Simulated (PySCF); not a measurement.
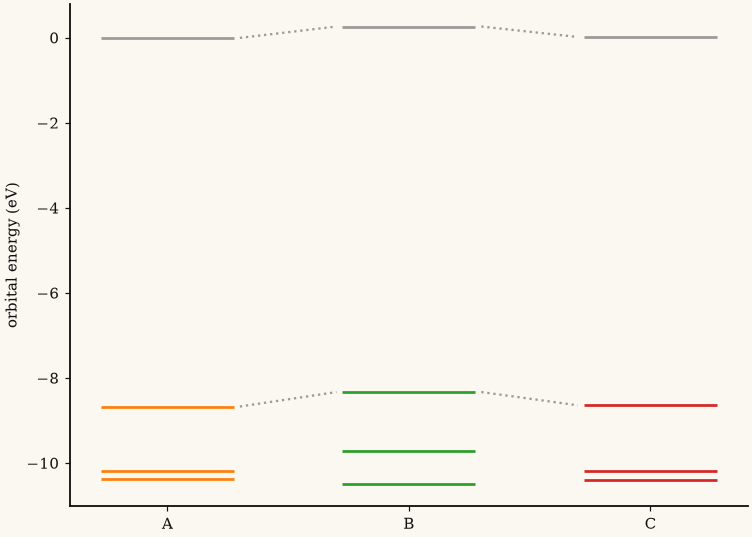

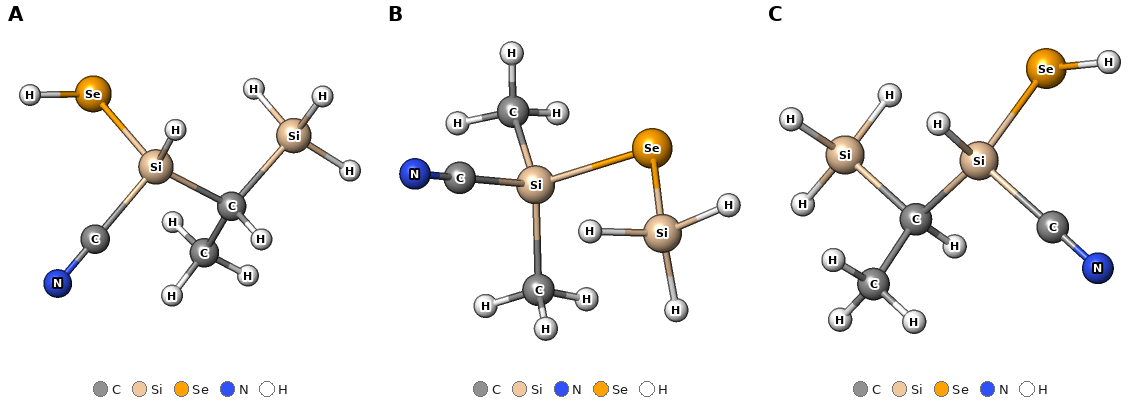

Related molecules: A is C₃H₉NSeSi₂, SMILES C[C@@H]([SiH3])[Si@@H]([SeH])C#N; B is C₃H₉NSeSi₂, SMILES C[Si](C)(C#N)[Se][SiH3]; C is C₃H₉NSeSi₂, SMILES C[C@@H]([SiH3])[Si@H]([SeH])C#N. Frontier orbital energies, CAM-B3LYP/def2-SVPD with PySCF, at a GFN2-xTB geometry (no frequency check); drawn are at most three filled levels and, in grey, the LUMO with any level within 0.03 eV of it; dotted lines join the HOMOs and the LUMOs.

Question: What does the change do to the frontier levels?

Answer: From A to B the HOMO rises by 0.34 eV and the LUMO rises by 0.27 eV, so the separation goes from 8.67 to 8.59 eV. From A to C the HOMO hardly moves and the LUMO hardly moves, so the separation goes from 8.67 to 8.66 eV.

Limits of at least one run: empty levels above zero depend strongly on the basis; one conformer of a flexible molecule; spin-orbit coupling is left out, and with Se it can shift these levels and split any degenerate set; the tight-binding geometry is rougher than a DFT one and adds to the error.

Run times: 3 timed runs behind this (TDDFT CAM-B3LYP/def2-SVPD; inputs of 16 atoms) needed 85 to 95 s of wall time each, on one thread of Arm Neoverse V2. The hosts were shared with other jobs.
